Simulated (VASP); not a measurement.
The system is SbAs, space group Pm-3m.

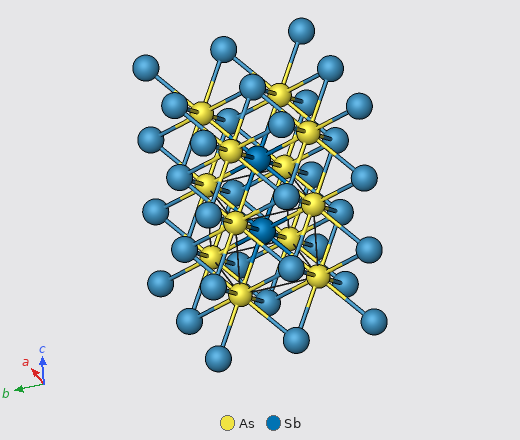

The structure (arsenic yellow, antimony blue). 1×1×2 cells are drawn. Some periodic images of atoms are drawn too.

```
As Sb
1.0
     3.57668    0.00000    0.00000
     0.00000    3.57668    0.00000
     0.00000    0.00000    3.57668
As Sb
1 1
Direct
  0.00000 0.00000 0.00000
  0.50000 0.50000 0.50000
```

Computed with VASP 6.6.1: LDA; plane waves and PAW (As, Sb); invented cell. Run with PAW datasets (As, Sb), PAW release LDA 64, 12×12×12 k-mesh, ENCUT 400 eV, ISMEAR 0, SIGMA 0.02 eV.

**Question.** Predict the electronic bands.

An even count of 10 valence electrons could fill 5 bands, but bands overlap in energy here, so the system is a metal. Of the bands kept, 5 cross the Fermi level on this path.

Electronic bands along the path, in eV, zero at the Fermi level; # counts the bands kept:

| point | #1 | #2 | #3 | #4 | #5 | #6 | #7 | #8 |
| --- | --- | --- | --- | --- | --- | --- | --- | --- |
| Γ | -6.19 | -2.01 | -2.01 | -2.01 | 3.50 | 3.50 | 5.73 | 5.73 |
| X | -10.55 | -0.53 | 0.35 | 0.36 | 0.36 | 1.39 | 1.39 | 5.98 |
| M | -8.73 | -5.84 | -5.84 | 1.10 | 2.74 | 4.01 | 4.01 | 6.57 |
| Γ | -6.19 | -2.01 | -2.01 | -2.01 | 3.50 | 3.50 | 5.73 | 5.73 |
| R | -7.36 | -2.90 | -2.90 | -2.90 | -2.74 | -2.74 | -2.74 | 14.15 |
| X | -10.55 | -0.53 | 0.35 | 0.36 | 0.36 | 1.39 | 1.39 | 5.98 |
| jump to M | -8.73 | -5.84 | -5.84 | 1.10 | 2.74 | 4.01 | 4.01 | 6.57 |
| R | -7.36 | -2.90 | -2.90 | -2.90 | -2.74 | -2.74 | -2.74 | 14.15 |

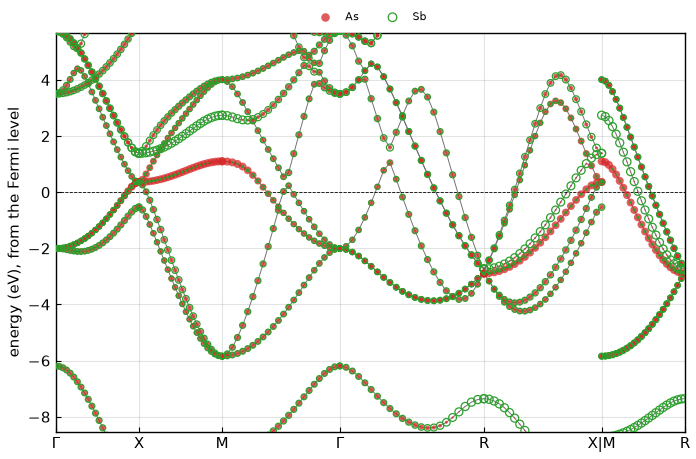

Electronic bands along the path; dots are coloured as in the legend, and their area grows with the weight.

Measured cost of this study's runs, whether or not they are used above (VASP, SbAs, 2 atoms, cutoff 400 eV), all on 4 MPI ranks of Intel Xeon Platinum 8488C (Sapphire Rapids), shared host:

| run | level | k-mesh | wall time |
| --- | --- | --- | --- |
| relaxation of atoms | LDA | 8×8×8 | 4.4 s |
| SCF and bands | LDA | 12×12×12 | 9.4 s |
| SCF and bands | LDA, spin-orbit | 8×8×8 | 17 s |
| SCF | PBE | 4×4×4 | 4.4 s |
| SCF and bands | HSE06 | 4×4×4 | 43 s |

[Lines on the potential files, build, host, timing and source positions are cut from VASP's logs without a mark.]

[Logs are printed without paths, hosts, clocks, repeated set-up lines and the standing remarks that a program may print on its own settings, such as how far it seeks lower states.]

[Hosts, paths, dates, database ids (printed as entryN), source tags and the programs' standing remarks are cut or masked in the printed files.]

[In band tables of VASP the shares of atoms and orbitals are scaled to a sum of 1 inside the atoms' spheres.]
